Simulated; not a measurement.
# Cl2GaH···OH (doublet): what the fields show

Input

```
crystal:
  periodic: [false, false, false]
  atoms:
    - { symbol: Ga, position_ang: [0.0, 0.0, 0.0] }
    - { symbol: H, position_ang: [0.0, 0.0, 1.82] }
    - { symbol: Cl, position_ang: [1.9398, 0.0, -1.12] }
    - { symbol: Cl, position_ang: [-1.9398, 0.0, -1.12] }
    - { symbol: O, position_ang: [0.0, 0.0, 3.13] }
    - { symbol: H, position_ang: [-0.5144, -0.8011, 3.4671] }
magnetization:
  spin_polarized: true
  initial_magnetization: 1
basis:
  gaussian: { orbitals: def2-SVP }
hamiltonian:
  xc: hf
relax:
  f_tol: 0.15
  max_steps: 25
  restrain:
    - { distance: [1, 4], at: 2.21, k: 30.0 }
    - { distance: [0, 1], at: 1.57, k: 30.0 }
output:
  orbitals: {}
```

Launched as:

```sh
dft run input.yaml --threads 2 --pin off --max-ram 3072MiB --backend cpu --events-out ev --progress --plain --runs-dir out
```

The fields are those of the run's last geometry, not of the input's.

Not at a stationary point (largest force 0.5 eV/Å).

Theory: UHF/def2-SVP.

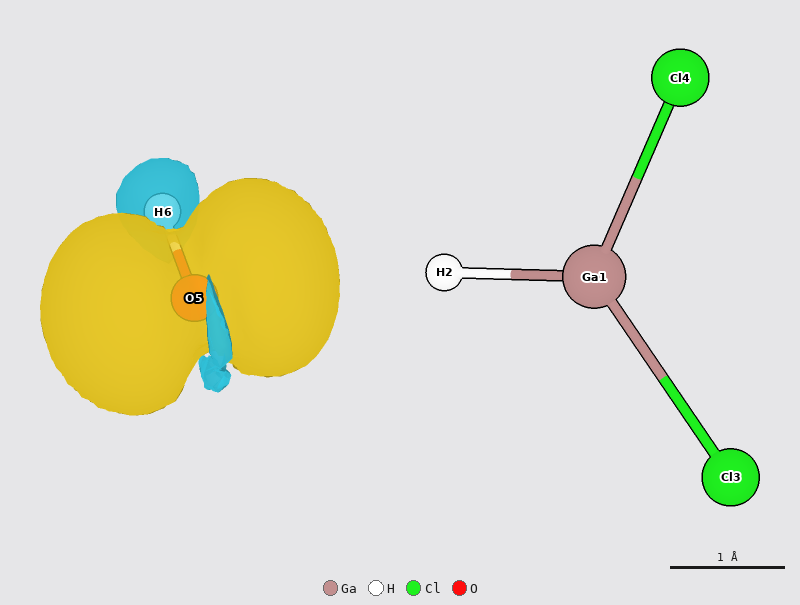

Figure 1. Isosurfaces of the spin density (α minus β) at +0.02 (yellow) and −0.02 e/Å³ (cyan), seen at a tilt.

Question: Which atoms carry the spin?

Answer: The unpaired spin (1 electron) lies mostly on O5 (about 1.0), in electrons by Hirshfeld's partition.

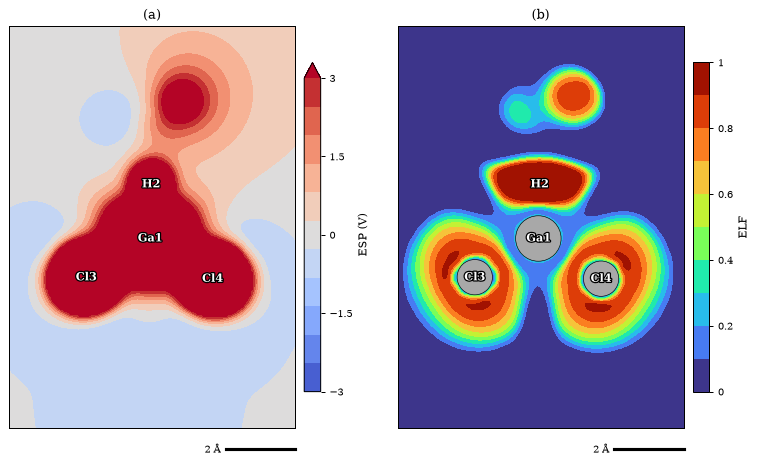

Figure 2. (a) electrostatic potential; (b) electron localisation function on the plane of atoms Cl3, Ga1 and Cl4. Grey discs cover the atomic cores in the ELF map.

Question: Interpret the plot.

Answer:
- The plane passes through Ga, H and Cl nuclei.
- Ga–Cl (2.15 Å): the ELF peaks at about 0.85 in the valence shell of Cl, 0.8 Å from its nucleus, and is about 0.60 at the midpoint.
- Ga–H (1.56 Å): the ELF climbs to about 1 towards the hydrogen.
- The ELF also peaks beside Cl4 and Cl3, away from the bonds: non-bonding electrons, paired or unpaired.
- Outside the dense part of the complex the potential is most negative (−0.8 V) near Cl3.

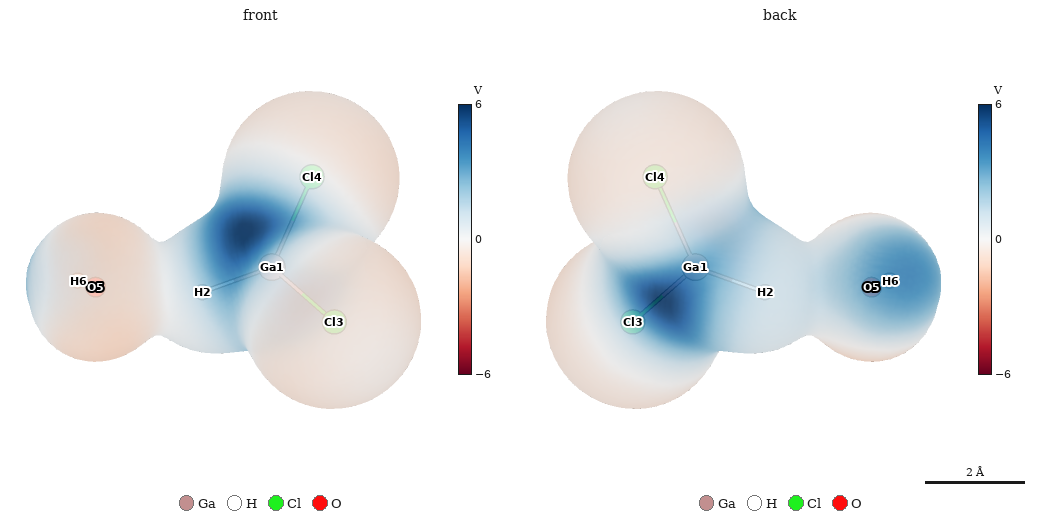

Figure 3. The electrostatic potential painted on the density surface at 0.004 e/bohr³, seen from the front and from behind; red is negative and blue positive.

Question: Where is the surface potential most negative and most positive?

Answer: The most negative region (about −1.2 V) lies over O5, the most positive (about +5.8 V) over Ga1. O5 is a likely acceptor of a hydrogen bond.

The run behind this (6 atoms in its input) took 39 s of wall time on 2 threads of Intel Xeon Platinum 8375C (Ice Lake), with a peak memory of 0.41 GiB. The host was shared with other jobs. The program was a development build.
